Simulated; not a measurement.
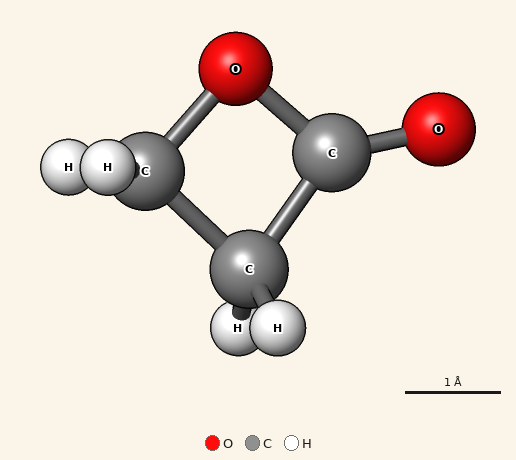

*The structure (ball-and-stick view, seen at a tilt).*

Single-point calculation, with input and output: C3H4O2

- system: C3H4O2, SMILES O=C1CCO1
- method: HF/jun-cc-pV(D+d)Z, RHF

The geometry comes from this level: PBE0-D4/def2-TZVP.

**Log**
```
Functional definition: HF
  name "HF"
  exchange = exact_x
  correlation = 0
1429 factors; their error is unknown
mean field evaluation 1: about -7225.3938 eV, gradient 4.1e1 eV
mean field evaluation 2: about -7228.0090 eV, gradient 2.4e1 eV
mean field evaluation 4: about -7229.0577 eV, gradient 1.7e0 eV
mean field evaluation 8: about -7229.2379 eV, gradient 4.1e-1 eV
mean field -7229.23835941 eV, -265.6696095546 hartree, gradient 2.4e-5 eV, S^2 0.000000; 0 other end points of the search recorded, 0 dependent functions left out
reference -7229.23835941 eV, -265.6696095546 hartree; 19, 19 occupied and 91, 91 virtual orbitals, 1429 factors
Total energy: -7229.23835941 eV, -265.6696095546 hartree
```

The run was set up as follows.

**Input file**
```yaml
crystal:
  periodic: [false, false, false]
  atoms:
    - {symbol: O, position_ang: [-0.260390, 0.465310, -2.282850]}
    - {symbol: C, position_ang: [-0.252220, 0.226590, -1.124240]}
    - {symbol: C, position_ang: [0.770770, 0.020660, -0.021540]}
    - {symbol: C, position_ang: [-0.464540, -0.184870, 0.848780]}
    - {symbol: O, position_ang: [-1.325040, 0.034850, -0.303280]}
    - {symbol: H, position_ang: [1.413500, -0.845800, -0.170900]}
    - {symbol: H, position_ang: [1.376610, 0.900810, 0.189430]}
    - {symbol: H, position_ang: [-0.610920, -1.186870, 1.251040]}
    - {symbol: H, position_ang: [-0.647770, 0.569320, 1.613550]}
basis:
  gaussian: {orbitals: jun-cc-pV_D+d_Z.json}
hamiltonian: {xc: hf}
```

Command:
```bash
dft run molecule.yaml --threads 1 --pin off --max-ram 3480MiB --events-out events.jsonl --progress --plain --runs-dir runs
```

**Results in brief**

```csv
quantity,value
outcome,converged
total energy,−265.669610 hartree
basis functions,110
SCF solution under orbital rotations,stable
hardware,"1 thread of Arm Neoverse V2, 24 GiB of memory available, shared host"
wall time,0.77 s
peak memory,0.17 GiB
```
